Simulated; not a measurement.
**Geometry relaxation, with input and output: Al4Sb3P (part 1 of 2)**

- system: Al4Sb3P (Cm, 8 atoms in the cell)
- method: DFT, PBE, plane waves, PAW, no spin polarisation

The structure was built on a prototype by a generator; it need not be a known phase. Figures and captions count atoms from 1; the log counts them from 0 in places.

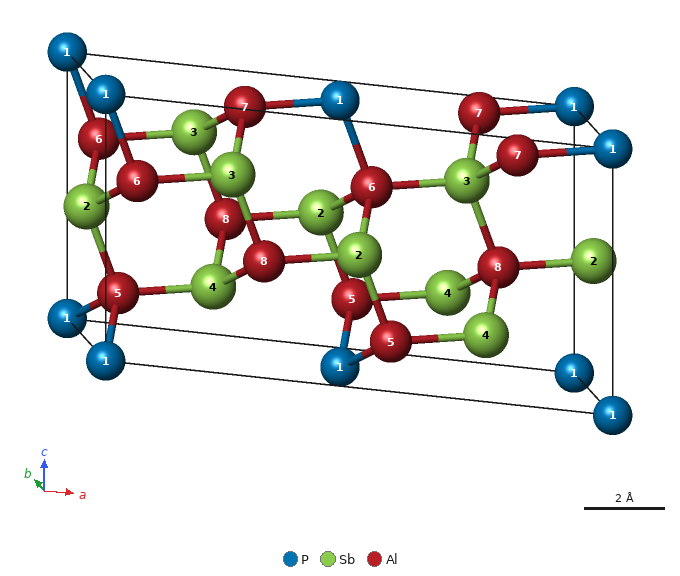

**Figure 1.** The input geometry (ball-and-stick view of the cell 2 times as large as that of the calculation, set on its symmetry axes, seen slightly off an axis; atoms are numbered from 1 in the order of the input). Near neighbours in the crystal (not all of them lie inside the picture): P has 4 Al at 2.48 Å; Sb has 4 Al at 2.48 Å; Al has 2 P at 2.48 Å and 2 Sb at 2.48 Å; Al has 1 P at 2.48 Å and 3 Sb at 2.48 Å; Al has 4 Sb at 2.48 Å.

### Input file
```yaml
crystal:
  lattice:
    - [6.7084247126, -2.0226661551, 0.0]
    - [6.7084247126, 2.0226661551, 0.0]
    - [-1.2197135841, 0.0, 6.8997419715]
  atoms:
    - { symbol: P, position: [0.0, 0.0, 0.0] }
    - { symbol: Sb, position: [0.5, 0.5, 0.5] }
    - { symbol: Sb, position: [0.75, 0.75, 0.25] }
    - { symbol: Sb, position: [0.25, 0.25, 0.75] }
    - { symbol: Al, position: [0.4375, 0.4375, 0.8125] }
    - { symbol: Al, position: [0.9375, 0.9375, 0.3125] }
    - { symbol: Al, position: [0.1875, 0.1875, 0.0625] }
    - { symbol: Al, position: [0.6875, 0.6875, 0.5625] }
kpoints:
  mp_grid: { grid: [6, 6, 4] }
hamiltonian:
  xc: pbe
scf:
  occupations: { method: fermi_dirac, width: 0.02 }
relax:
  f_tol: 0.005
  cell: {}
```

Machine: 2 threads of AMD EPYC (Zen 3), 1656 GiB of memory available, shared host.

Launch command:
```bash
dft run input.yaml --threads 2 --pin off --max-ram 29491MiB --backend cpu --events-out ev --progress --plain --runs-dir out
```

### The program's output
```
Engine: dft, x86_64-unknown-linux-gnu
Pseudopotentials: kind: paw
Pseudopotential: P, paw, valence charge 5, recommended cutoff 420 eV (normal), P.paw
Pseudopotential: Sb, paw, valence charge 15, recommended cutoff 420 eV (normal), Sb.paw
Pseudopotential: Al, paw, valence charge 3, recommended cutoff 420 eV (normal), Al.paw
Functional definition: PBE
  parameter kappa = 0.804
  parameter beta = 0.06672455060314922
  exchange = pbe_x(kappa = kappa, mu = beta*pi^2/3)
  correlation = pbe_c(beta = beta)
Crystal: 8 atoms, lattice volume = 187.244 Å³
Basis set: ecut = 420 eV, 3687 PW (Γ), exchange–correlation on 96×96×96 points (8 copies of the dense FFT grid, shifted against one another)
Bands: 39, of which v1, the nominal top of the filled ones, is band 31 counted from 1 (30 counted from 0)
Symmetry: 2 space group operations
Space group: Cm (ITA 8), of the structure as read, at distance tolerance 5.7e-5 Å
k-points: 47 of 144 (time reversal used)
Non-local potential: P, projectors of the file, l = 0: 2, l = 1: 2, l = 2: 2
Non-local potential: Sb, projectors of the file, l = 0: 2, l = 1: 2, l = 2: 2, l = 3: 2
Non-local potential: Al, projectors of the file, l = 0: 2, l = 1: 2, l = 2: 1
PAW form: soft (Blöchl's): semilocal exchange-correlation on the pseudo side does not see the compensation charge
PAW one-centre angular grid: P, 110 points (default); XC on 64 Gauss nodes
PAW one-centre angular grid: Sb, 590 points (default); XC on 64 Gauss nodes
PAW one-centre angular grid: Al, 110 points (default); XC on 64 Gauss nodes
Initial density: superposition of atomic densities (neutral atoms: chi_scale 0, normalization atom), corrected by the library's trained network
Initial wavefunctions: pseudopotential atomic-orbital guess
Functional: x = pbe(κ = 0.804, μ = 0.2195149727645171), c = pbe(β = 0.06672455060314922)
SCF iter   1: F=—  HF=-22359.179257 eV  |F-HF|=—  |Δ(HF+E_count)|=         —  Δρ=1.41e-3  dr2=8.48e-3  ethr=1.77e-3  ⟨swp⟩=9.3  Hψ=9256  notcnv=0  defer=5
preconditioner: auto → Resta (q_TF=auto, 2.269 Å⁻¹)  ε∞=4.6  [insulator: Δε(μ)=0.948 eV  Ē_g=8.089 eV  σ=0.020 eV  W_gap=1.00  n_scr=40 (ndim 8)  ℏωp=15.4 eV  f_vac=0.000  D(μ)=0.00/eV (n_scr^D=0)  ε∞_Penn≈4.6]
SCF iter   2: F=—  HF=-22359.174470 eV  |F-HF|=—  |Δ(HF+E_count)|=   4.79e-3  Δρ=8.89e-4  dr2=2.08e-3  ethr=1.37e-5  ⟨swp⟩=2.7  Hψ=4016  notcnv=0  defer=142
SCF iter   3: F=—  HF=-22359.174142 eV  |F-HF|=—  |Δ(HF+E_count)|=   3.28e-4  Δρ=3.65e-4  dr2=3.90e-4  ethr=3.36e-6  ⟨swp⟩=3.0  Hψ=3221  notcnv=0  defer=142
SCF iter   4: F=—  HF=-22359.174173 eV  |F-HF|=—  |Δ(HF+E_count)|=   3.08e-5  Δρ=1.02e-4  dr2=3.32e-5  ethr=6.29e-7  ⟨swp⟩=2.2  Hψ=2275  notcnv=0  defer=142
SCF iter   5: F=—  HF=-22359.174297 eV  |F-HF|=—  |Δ(HF+E_count)|=   1.24e-4  Δρ=3.33e-5  dr2=2.43e-6  ethr=5.35e-8  ⟨swp⟩=2.0  Hψ=2438  notcnv=0  defer=142
SCF iter   6: F=—  HF=-22359.174299 eV  |F-HF|=—  |Δ(HF+E_count)|=   1.81e-6  Δρ=7.79e-6  dr2=1.59e-7  ethr=3.93e-9  ⟨swp⟩=2.0  Hψ=3148  notcnv=0  defer=142
SCF iter   7: F=-22359.174299 eV  HF=-22359.174299 eV  |F-HF|=3.03e-9  |Δ(HF+E_count)|=   3.86e-8  Δρ=2.78e-6  dr2=1.62e-8  ethr=1.61e-10  ⟨swp⟩=5.0  Hψ=6069  notcnv=0
SCF 1 converged in 7 iterations: F = -22359.174299 eV  dr2 = 1.62e-8
  greatest PAW one-centre occupation: 0.995 electrons in one spin orbital (limit 2), on the Sb atom at site 3 (counted from 0), in its partial waves of l = 2
relax step   1: F+E_penalty+E_count = -22359.17429883 eV  Δ(F+E_penalty+E_count) = +0.000e0 eV  max|allowed force component| = 2.327e0 eV/Å  Δτ_max = 0.0000 Å  P = +14.339 GPa  Ω = 187.244 Å³  (7 SCF iters, dr2 threshold 1.00e-7 eV, accepted)
Crystal: 8 atoms, lattice volume = 215.532 Å³
Basis set: ecut = 420 eV, 4229 PW (Γ), exchange–correlation on 96×96×96 points (8 copies of the dense FFT grid, shifted against one another)
Initial density: handed on by an earlier stage of this run
Initial wavefunctions: those handed on with the density
iter 1 solved again at ethr=3.12e-4 eV; its pass at ethr=3.10e-3 eV (dr2=1.94e-1 eV) is discarded
SCF iter   1: F=—  HF=-22361.055381 eV  |F-HF|=—  |Δ(HF+E_count)|=         —  Δρ=7.99e-3  dr2=1.94e-1  ethr=3.12e-4  ⟨swp⟩=2.2  Hψ=12909  notcnv=0
preconditioner: auto → Resta (q_TF=auto, 2.217 Å⁻¹)  ε∞=4.6  [insulator: Δε(μ)=0.866 eV  Ē_g=7.521 eV  σ=0.020 eV  W_gap=1.00  n_scr=40 (ndim 8)  ℏωp=14.3 eV  f_vac=0.019  D(μ)=0.00/eV (n_scr^D=0)  ε∞_Penn≈4.6]
SCF iter   2: F=—  HF=-22361.040792 eV  |F-HF|=—  |Δ(HF+E_count)|=   1.46e-2  Δρ=4.89e-3  dr2=7.05e-2  ethr=3.12e-4  ⟨swp⟩=2.7  Hψ=2538  notcnv=0
SCF iter   3: F=—  HF=-22361.044747 eV  |F-HF|=—  |Δ(HF+E_count)|=   3.95e-3  Δρ=9.32e-4  dr2=3.42e-3  ethr=1.14e-4  ⟨swp⟩=3.3  Hψ=2883  notcnv=0
SCF iter   4: F=—  HF=-22361.046930 eV  |F-HF|=—  |Δ(HF+E_count)|=   2.18e-3  Δρ=3.10e-4  dr2=3.53e-4  ethr=5.52e-6  ⟨swp⟩=3.1  Hψ=4051  notcnv=0  defer=13
SCF iter   5: F=—  HF=-22361.047345 eV  |F-HF|=—  |Δ(HF+E_count)|=   4.15e-4  Δρ=9.67e-5  dr2=3.01e-5  ethr=5.69e-7  ⟨swp⟩=2.8  Hψ=3543  notcnv=0  defer=13
SCF iter   6: F=—  HF=-22361.047392 eV  |F-HF|=—  |Δ(HF+E_count)|=   4.70e-5  Δρ=2.28e-5  dr2=1.22e-6  ethr=4.86e-8  ⟨swp⟩=3.0  Hψ=3499  notcnv=0  defer=13
SCF iter   7: F=-22361.047394 eV  HF=-22361.047394 eV  |F-HF|=9.98e-8  |Δ(HF+E_count)|=   1.54e-6  Δρ=7.10e-6  dr2=1.64e-7  ethr=1.29e-9  ⟨swp⟩=5.0  Hψ=6182  notcnv=0
SCF 2 converged in 7 iterations: F = -22361.047394 eV  dr2 = 1.64e-7
relax step   2: F+E_penalty+E_count = -22361.04739412 eV  Δ(F+E_penalty+E_count) = -1.873e0 eV  max|allowed force component| = 2.270e-1 eV/Å  Δτ_max = 0.1999 Å  P = +1.238 GPa  Ω = 215.532 Å³  energy of the carried Pulay correction = -6.209e-3 eV  (7 SCF iters, dr2 threshold 8.00e-7 eV, accepted)
Crystal: 8 atoms, lattice volume = 219.218 Å³
Basis set: ecut = 420 eV, 4287 PW (Γ), exchange–correlation on 96×96×96 points (8 copies of the dense FFT grid, shifted against one another)
iter 1 solved again at ethr=1.75e-5 eV; its pass at ethr=3.10e-3 eV (dr2=1.08e-2 eV) is discarded
SCF iter   1: F=—  HF=-22361.072867 eV  |F-HF|=—  |Δ(HF+E_count)|=         —  Δρ=2.46e-3  dr2=1.10e-2  ethr=1.75e-5  ⟨swp⟩=3.6  Hψ=11188  notcnv=0
preconditioner: auto → Resta (q_TF=auto, 2.210 Å⁻¹)  ε∞=4.6  [insulator: Δε(μ)=0.668 eV  Ē_g=7.445 eV  σ=0.020 eV  W_gap=1.00  n_scr=40 (ndim 8)  ℏωp=14.2 eV  f_vac=0.003  D(μ)=0.00/eV (n_scr^D=0)  ε∞_Penn≈4.6]
SCF iter   2: F=—  HF=-22361.071844 eV  |F-HF|=—  |Δ(HF+E_count)|=   1.02e-3  Δρ=1.41e-3  dr2=3.89e-3  ethr=1.75e-5  ⟨swp⟩=1.1  Hψ=1837  notcnv=0
SCF iter   3: F=—  HF=-22361.071514 eV  |F-HF|=—  |Δ(HF+E_count)|=   3.30e-4  Δρ=1.30e-4  dr2=5.33e-5  ethr=6.28e-6  ⟨swp⟩=2.1  Hψ=2397  notcnv=0
SCF iter   4: F=—  HF=-22361.071553 eV  |F-HF|=—  |Δ(HF+E_count)|=   3.90e-5  Δρ=5.36e-5  dr2=9.22e-6  ethr=8.60e-8  ⟨swp⟩=2.3  Hψ=3364  notcnv=0
SCF iter   5: F=—  HF=-22361.071560 eV  |F-HF|=—  |Δ(HF+E_count)|=   7.32e-6  Δρ=1.38e-5  dr2=8.35e-7  ethr=1.49e-8  ⟨swp⟩=2.2  Hψ=2757  notcnv=0
SCF iter   6: F=-22361.071561 eV  HF=-22361.071561 eV  |F-HF|=3.96e-8  |Δ(HF+E_count)|=   8.68e-7  Δρ=4.37e-6  dr2=5.26e-8  ethr=1.29e-9  ⟨swp⟩=5.0  Hψ=6118  notcnv=0
SCF 3 converged in 6 iterations: F = -22361.071561 eV  dr2 = 5.26e-8
relax step   3: F+E_penalty+E_count = -22361.07156112 eV  Δ(F+E_penalty+E_count) = -2.417e-2 eV  max|allowed force component| = 1.885e-1 eV/Å  Δτ_max = 0.0676 Å  P = +0.216 GPa  Ω = 219.218 Å³  energy of the carried Pulay correction = -6.955e-3 eV  (6 SCF iters, dr2 threshold 8.00e-7 eV, accepted)
Crystal: 8 atoms, lattice volume = 220.537 Å³
Basis set: ecut = 420 eV, 4303 PW (Γ), exchange–correlation on 96×96×96 points (8 copies of the dense FFT grid, shifted against one another)
iter 1 solved again at ethr=5.24e-6 eV; its pass at ethr=3.10e-3 eV (dr2=3.25e-3 eV) is discarded
SCF iter   1: F=—  HF=-22361.076874 eV  |F-HF|=—  |Δ(HF+E_count)|=         —  Δρ=1.38e-3  dr2=3.99e-3  ethr=5.24e-6  ⟨swp⟩=3.6  Hψ=11802  notcnv=0
preconditioner: auto → Resta (q_TF=auto, 2.208 Å⁻¹)  ε∞=4.6  [insulator: Δε(μ)=0.659 eV  Ē_g=7.424 eV  σ=0.020 eV  W_gap=1.00  n_scr=40 (ndim 8)  ℏωp=14.1 eV  f_vac=0.002  D(μ)=0.00/eV (n_scr^D=0)  ε∞_Penn≈4.6]
SCF iter   2: F=—  HF=-22361.076278 eV  |F-HF|=—  |Δ(HF+E_count)|=   5.96e-4  Δρ=7.77e-4  dr2=1.38e-3  ethr=5.24e-6  ⟨swp⟩=1.0  Hψ=1835  notcnv=0
SCF iter   3: F=—  HF=-22361.076049 eV  |F-HF|=—  |Δ(HF+E_count)|=   2.29e-4  Δρ=7.55e-5  dr2=1.68e-5  ethr=2.23e-6  ⟨swp⟩=2.0  Hψ=2438  notcnv=0
SCF iter   4: F=—  HF=-22361.076082 eV  |F-HF|=—  |Δ(HF+E_count)|=   3.29e-5  Δρ=3.02e-5  dr2=2.80e-6  ethr=2.71e-8  ⟨swp⟩=2.1  Hψ=3291  notcnv=0
SCF iter   5: F=-22361.076084 eV  HF=-22361.076084 eV  |F-HF|=1.57e-7  |Δ(HF+E_count)|=   1.94e-6  Δρ=8.17e-6  dr2=2.89e-7  ethr=1.29e-9  ⟨swp⟩=5.4  Hψ=6247  notcnv=0
SCF 4 converged in 5 iterations: F = -22361.076084 eV  dr2 = 2.89e-7
relax step   4: F+E_penalty+E_count = -22361.07608390 eV  Δ(F+E_penalty+E_count) = -4.523e-3 eV  max|allowed force component| = 6.169e-2 eV/Å  Δτ_max = 0.0402 Å  P = -0.125 GPa  Ω = 220.537 Å³  energy of the carried Pulay correction = -7.218e-3 eV  (5 SCF iters, dr2 threshold 8.00e-7 eV, accepted)
Crystal: 8 atoms, lattice volume = 220.056 Å³
Basis set: ecut = 420 eV, 4299 PW (Γ), exchange–correlation on 96×96×96 points (8 copies of the dense FFT grid, shifted against one another)
iter 1 solved again at ethr=4.83e-7 eV; its pass at ethr=3.10e-3 eV (dr2=3.00e-4 eV) is discarded
SCF iter   1: F=—  HF=-22361.078755 eV  |F-HF|=—  |Δ(HF+E_count)|=         —  Δρ=4.01e-4  dr2=5.23e-4  ethr=4.83e-7  ⟨swp⟩=3.3  Hψ=10930  notcnv=0
eigensolver tolerance schedule calibrated: the retry pair's looser diagonalisation under-reported the residual by θ = 0.43 (0.11/decade); ethr = c·dr2/N_el runs at the constant in force after the calibration composes with the one it found (an armed cap, an earlier calibration), c = 7.9e-2
preconditioner: auto → Resta (q_TF=auto, 2.209 Å⁻¹)  ε∞=4.6  [insulator: Δε(μ)=0.663 eV  Ē_g=7.433 eV  σ=0.020 eV  W_gap=1.00  n_scr=40 (ndim 8)  ℏωp=14.2 eV  f_vac=0.002  D(μ)=0.00/eV (n_scr^D=0)  ε∞_Penn≈4.6]
SCF iter   2: F=—  HF=-22361.078650 eV  |F-HF|=—  |Δ(HF+E_count)|=   1.05e-4  Δρ=2.29e-4  dr2=1.75e-4  ethr=4.83e-7  ⟨swp⟩=2.5  Hψ=2384  notcnv=0
SCF iter   3: F=—  HF=-22361.078577 eV  |F-HF|=—  |Δ(HF+E_count)|=   7.38e-5  Δρ=2.96e-5  dr2=2.93e-6  ethr=2.25e-7  ⟨swp⟩=2.0  Hψ=2584  notcnv=0
SCF iter   4: F=-22361.078577 eV  HF=-22361.078577 eV  |F-HF|=1.55e-7  |Δ(HF+E_count)|=   3.84e-7  Δρ=1.07e-5  dr2=3.71e-7  ethr=4.83e-10  ⟨swp⟩=5.7  Hψ=7097  notcnv=0
SCF 5 converged in 4 iterations: F = -22361.078577 eV  dr2 = 3.71e-7
relax step   5: F+E_penalty+E_count = -22361.07857724 eV  Δ(F+E_penalty+E_count) = -2.493e-3 eV  max|allowed force component| = 8.472e-3 eV/Å  Δτ_max = 0.0089 Å  P = -0.000 GPa  Ω = 220.056 Å³  energy of the carried Pulay correction = -7.122e-3 eV  (4 SCF iters, dr2 threshold 3.77e-7 eV, accepted)
Crystal: 8 atoms, lattice volume = 220.054 Å³
iter 1 solved again at ethr=4.39e-9 eV; its pass at ethr=3.10e-3 eV (dr2=2.72e-6 eV) is discarded
SCF iter   1: F=—  HF=-22361.078619 eV  |F-HF|=—  |Δ(HF+E_count)|=         —  Δρ=4.11e-5  dr2=3.18e-6  ethr=4.39e-9  ⟨swp⟩=3.4  Hψ=9668  notcnv=0
SCF iter   2: F=—  HF=-22361.078590 eV  |F-HF|=—  |Δ(HF+E_count)|=   2.89e-5  Δρ=2.10e-5  dr2=8.16e-7  ethr=4.39e-9  ⟨swp⟩=2.0  Hψ=2489  notcnv=0
SCF iter   3: F=—  HF=-22361.078590 eV  |F-HF|=—  |Δ(HF+E_count)|=   4.32e-8  Δρ=4.27e-6  dr2=4.92e-8  ethr=1.32e-9  ⟨swp⟩=2.1  Hψ=2266  notcnv=0
SCF iter   4: F=-22361.078590 eV  HF=-22361.078590 eV  |F-HF|=3.06e-9  |Δ(HF+E_count)|=   1.67e-8  Δρ=1.03e-6  dr2=3.03e-9  ethr=7.24e-12  ⟨swp⟩=3.7  Hψ=8088  notcnv=0
SCF 6 converged in 4 iterations: F = -22361.078590 eV  dr2 = 3.03e-9
relax step   6: F+E_penalty+E_count = -22361.07859043 eV  Δ(F+E_penalty+E_count) = -1.319e-5 eV  max|allowed force component| = 2.279e-3 eV/Å  Δτ_max = 0.0009 Å  P = -0.000 GPa  Ω = 220.054 Å³  energy of the carried Pulay correction = -7.122e-3 eV  (4 SCF iters, dr2 threshold 4.49e-9 eV, accepted)
Basis set: ecut = 420 eV, 4299 PW (Γ), exchange–correlation on 100×100×100 points (8 copies of the dense FFT grid, shifted against one another)
Initial wavefunctions: pseudopotential atomic-orbital guess (no wavefunctions were taken with the density)
iter 1 solved again at ethr=1.12e-6 eV; its pass at ethr=3.10e-3 eV (dr2=6.93e-4 eV) is discarded
SCF iter   1: F=—  HF=-22361.091409 eV  |F-HF|=—  |Δ(HF+E_count)|=         —  Δρ=1.26e-4  dr2=4.28e-6  ethr=1.12e-6  ⟨swp⟩=4.0  Hψ=14140  notcnv=0
preconditioner: auto → Resta (q_TF=auto, 2.209 Å⁻¹)  ε∞=4.6  [insulator: Δε(μ)=0.664 eV  Ē_g=7.433 eV  σ=0.020 eV  W_gap=1.00  n_scr=40 (ndim 8)  ℏωp=14.2 eV  f_vac=0.002  D(μ)=0.00/eV (n_scr^D=0)  ε∞_Penn≈4.6]
SCF iter   2: F=—  HF=-22361.091400 eV  |F-HF|=—  |Δ(HF+E_count)|=   8.23e-6  Δρ=6.65e-5  dr2=1.15e-6  ethr=6.91e-9  ⟨swp⟩=3.6  Hψ=3999  notcnv=0
SCF iter   3: F=—  HF=-22361.091425 eV  |F-HF|=—  |Δ(HF+E_count)|=   2.49e-5  Δρ=5.10e-6  dr2=4.01e-8  ethr=1.85e-9  ⟨swp⟩=2.0  Hψ=2585  notcnv=0
SCF iter   4: F=—  HF=-22361.091425 eV  |F-HF|=—  |Δ(HF+E_count)|=   7.98e-8  Δρ=1.77e-6  dr2=3.73e-9  ethr=6.46e-11  ⟨swp⟩=2.0  Hψ=2534  notcnv=0
SCF iter   5: F=—  HF=-22361.091425 eV  |F-HF|=—  |Δ(HF+E_count)|=   1.21e-8  Δρ=2.71e-7  dr2=1.85e-10  ethr=6.01e-12  ⟨swp⟩=3.0  Hψ=3973  notcnv=0
SCF iter   6: F=-22361.091425 eV  HF=-22361.091425 eV  |F-HF|=2.55e-11  |Δ(HF+E_count)|=  1.82e-11  Δρ=7.15e-8  dr2=1.13e-11  ethr=1.00e-12  ⟨swp⟩=5.6  Hψ=6218  notcnv=0
SCF 7 converged in 6 iterations: F = -22361.091425 eV  dr2 = 1.13e-11
relax step   7: F+E_penalty+E_count = -22361.09142538 eV  Δ(F+E_penalty+E_count) = -1.283e-2 eV  max|allowed force component| = 2.365e-3 eV/Å  Δτ_max = 0.0000 Å  P = +0.070 GPa  Ω = 220.054 Å³  stress off target by 7.53e-2 GPa  SCF on the basis re-selected at this cell (its energy is not comparable with the rows above)  (6 SCF iters)
basis re-selected at this cell: Δ(F+E_penalty+E_count) = -1.283e-2 eV, ΔP = +0.070 GPa vs the last step (what re-selecting the basis moved, of the pressure what is left beyond the Pulay correction that the steps carried, after the strain that the cell walked since its last selection, with what the two solves' SCF thresholds leave and, on support functions, any second-order correction that the steps lacked; it is no measure of the basis error at this ecutwfc). The dense FFT grid was sized anew with the basis: this SCF ran on 50×50×50 points, the steps before it on 48×48×48, so part of this shift can come from that change (see relax.cell in the input reference). This SCF's stress stands 7.53e-2 GPa from its target on what of the cell is left free (relax.cell.stress_tol is 5.00e-2 GPa) and its largest allowed force component is 2.36e-3 eV/Å (relax.f_tol is 5.00e-3 eV/Å): not within both, so this SCF does not close the relaxation
Crystal: 8 atoms, lattice volume = 220.329 Å³
iter 1 solved again at ethr=1.67e-8 eV; its pass at ethr=3.10e-3 eV (dr2=1.04e-5 eV) is discarded
```

The PBE relaxation behind this (8 atoms in its input) needed 83 s of wall time on 2 threads of AMD EPYC 7R13 (Zen 3). The machine was shared, so the time is rough. The program was a development build.
